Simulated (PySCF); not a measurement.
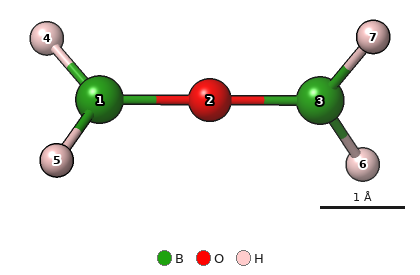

*The input geometry (ball-and-stick view, seen on its broad side; atoms are numbered from 1 in the order of the input).*

B₂H₄O: NMR shielding calculation

System: B₂H₄O (boranyloxyborane), SMILES BOB.
Method: GIAO PBE0/pcSseg-1 NMR shielding, non-relativistic, gas phase (PySCF 2.14.0).

The geometry comes from this level: PBE0-D3(BJ)/ma-def2-SVP. Figures and captions count atoms from 1; the log counts them from 0 in places.

### Output
```
coarse grid: 5744 points
cycle   1  E = -127.1218032351  dE =  1.231e-01  |g| = 5.423e-01  |ddm| = 2.019e+00
cycle   2  E = -127.0003570556  dE =  1.214e-01  |g| = 9.739e-01  |ddm| = 7.870e-01
cycle   3  E = -127.1740420331  dE = -1.737e-01  |g| = 3.942e-02  |ddm| = 5.489e-01
cycle   4  E = -127.1743883565  dE = -3.463e-04  |g| = 4.678e-03  |ddm| = 3.067e-02
cycle   5  E = -127.1743946952  dE = -6.339e-06  |g| = 9.998e-04  |ddm| = 5.178e-03
final grid: 55112 points
cycle   6  E = -127.2015618455  dE = -1.877e-05  |g| = 7.028e-03  |ddm| = 1.207e-02
cycle   7  E = -127.2015471645  dE =  1.468e-05  |g| = 1.176e-02  |ddm| = 8.369e-03
cycle   8  E = -127.2015706160  dE = -2.345e-05  |g| = 4.665e-04  |ddm| = 5.774e-03
cycle   9  E = -127.2015706861  dE = -7.006e-08  |g| = 5.220e-05  |ddm| = 5.856e-04
cycle  10  E = -127.2015706867  dE = -5.784e-10  |g| = 1.027e-05  |ddm| = 5.721e-05
```

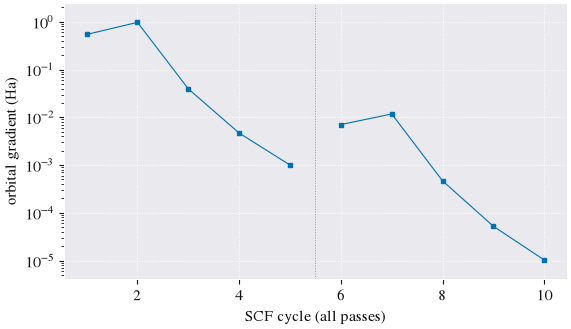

*Convergence of the self-consistent field: orbital gradient against the SCF cycle. The dotted line marks the change from a coarse to the final integration grid.*

The first 5 cycles use a coarse grid, the final grid takes over at cycle 6, and the field converges after 10 cycles in all.

```
converged SCF energy = -127.2015706867

GIAO shielding tensors (ppm)
atom      isotropic    diamagn.    paramagn.     s11        s22        s33       span
  0 B       57.581     195.664    -138.083     10.396     55.200    107.148     96.752
  1 O      -11.978     389.632    -401.610   -169.685     66.858     66.895    236.580
  2 B       57.582     195.584    -138.002     10.396     55.201    107.149     96.752
  3 H       25.771      29.156      -3.385     25.565     25.678     26.070      0.505
  4 H       25.771      29.024      -3.253     25.565     25.678     26.070      0.505
  5 H       25.771      29.145      -3.374     25.565     25.678     26.070      0.505
  6 H       25.771      28.976      -3.206     25.565     25.678     26.070      0.505
```

This output came from the following input.

### Input
```
{"job": {"kind": "nmr", "xc": "PBE0", "basis": "pcSseg-1", "pop": false}, "charge": 0, "multiplicity": 1}
B      1.236193    -0.209386    -0.337135
O      0.001728     0.002835     0.120493
B     -1.232815     0.214905     0.577993
H      1.411647    -1.106066    -1.129658
H      2.129109     0.503629     0.059379
H     -1.948574     0.980181    -0.026132
H     -1.585516    -0.366819     1.578056
```

The first line tells a small driver script what to run in PySCF; the rest is the geometry in Å.

Launched with:
```bash
OMP_NUM_THREADS=1 python <driver script> task.json out
```

### Key numbers

- outcome: converged
- total energy: −127.201571 hartree
- HOMO: −8.89 eV
- LUMO: −0.76 eV
- dipole moment: 0.00 D
- isotropic shielding, B: 57.6 ppm
- isotropic shielding, O: −12.0 ppm
- isotropic shielding, H: 25.8 ppm
- hardware: 1 CPU thread, shared host
- wall time: 1.5 s
- peak memory: 0.35 GiB

Hardware: one thread of Arm Neoverse V2. The machine was shared with other jobs.
